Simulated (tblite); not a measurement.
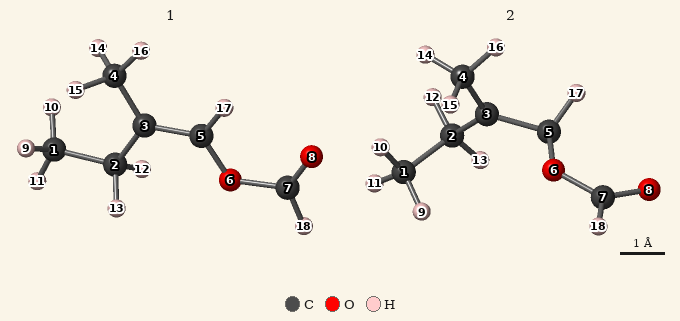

Two geometries of C$_{6}$H$_{10}$O$_{2}$ (charge +1, multiplicity 2), drawn at one scale. One is the start of a relaxation, the other its converged end. Style: ball-and-stick. Shown at a tilt.

These are results of GFN2-xTB geometry optimisation, gas phase in tblite 0.8.0, not measurements. 

### Which of the two is the end point?

Structure 1 is the relaxed one. Over 219 geometry steps the energy falls by 246.1 kJ/mol. H18 moves most after the best rigid fit: 2.42 Å. Largest moves by element: H 2.42 Å, C 1.01 Å, O 0.92 Å. Some distances before and after: C3–C5 1.497 → 1.388 Å, C5–O6 1.401 → 1.320 Å, C7–O8 1.233 → 1.178 Å, C2–C3 1.506 → 1.473 Å. Bond angles that change, for instance: C3–C5–O6 105.2° → 121.7°, C3–C5–H17 109.7° → 121.5°, H12–C2–H13 113.5° → 102.2°. Among other motions, groups turn about C2–C3 by about 65°, C3–C4 by about 35°.

Cost: the GFN2-xTB geometry optimisation behind this (18 atoms in its input) took 1.2 s of wall time on one thread of Arm Neoverse V2, with a peak memory of 0.18 GiB. The host was shared with other jobs, which can slow a run.
